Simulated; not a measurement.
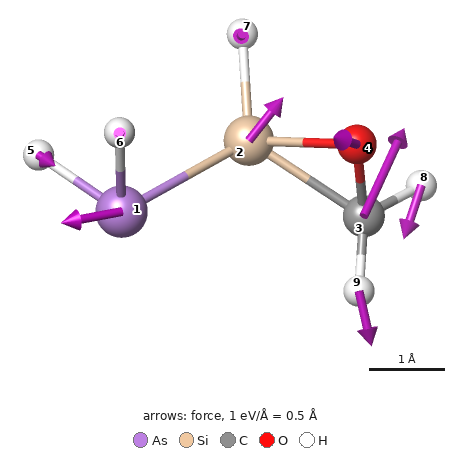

Starting geometry of CH5AsOSi (coarse preliminary run) with the computed forces as purple arrows. The picture is a ball-and-stick view, seen at a tilt.

The start comes from a force field.

All numbers below come from an electronic-structure code, RKS PBE-D4/def2-SVP.

Input file:
```yaml
crystal:
  periodic: [false, false, false]
  atoms:
    - {symbol: As, position_ang: [-1.137700, 1.614000, -0.045900]}
    - {symbol: Si, position_ang: [0.476900, 0.057300, -0.282400]}
    - {symbol: C, position_ang: [-0.111700, -1.686500, -0.151200]}
    - {symbol: O, position_ang: [0.385300, -1.089600, 1.031600]}
    - {symbol: H, position_ang: [-0.380700, 2.688200, -0.926800]}
    - {symbol: H, position_ang: [-0.575400, 2.202300, 1.280200]}
    - {symbol: H, position_ang: [1.923000, 0.457300, -0.321600]}
    - {symbol: H, position_ang: [0.679500, -2.447400, -0.474900]}
    - {symbol: H, position_ang: [-1.170600, -1.841700, -0.126000]}
basis:
  gaussian: {orbitals: def2-SVP}
hamiltonian: {xc: pbe, dispersion: d4}
relax: {f_tol: 0.03, max_steps: 200}
```

Command:
```bash
dft run in.yaml --threads 4 --pin off --events-out ev --progress --plain --max-ram 10444MiB
```

Q: Is this structure relaxed? If not, where do the atoms go?

A: It isn't relaxed: the largest force vector, on C3, is 3.01 eV/Å. The final displacements have little in common with the starting forces (cosine between the two patterns 0.25). The atom that moves furthest after the best rigid fit is H6 (0.49 Å). Largest moves by element: H 0.49 Å, Si 0.30 Å, As 0.26 Å, O 0.21 Å, C 0.10 Å. Near-neighbour distances that change, for instance: As1–Si2 2.255 → 2.367 Å, C3–O4 1.415 → 1.465 Å, C3–H9 1.071 → 1.109 Å, As1–H5 1.582 → 1.544 Å. Bond angles that change, for instance: H8–C3–H9 126.4° → 113.3°, O4–Si2–H7 104.2° → 114.9°, Si2–C3–H8 112.8° → 121.3°. Among other motions, torsion angles change about As1–Si2 by about 25°. The energy falls by 0.454 eV in 8 geometry steps. The largest force component goes from 2.9 to 0.011 eV/Å.

The run behind this (9 atoms in its input) needed 12 s (wall time) on 4 threads of Intel Xeon Platinum 8259CL. The host was shared with other jobs. The program was a development build.
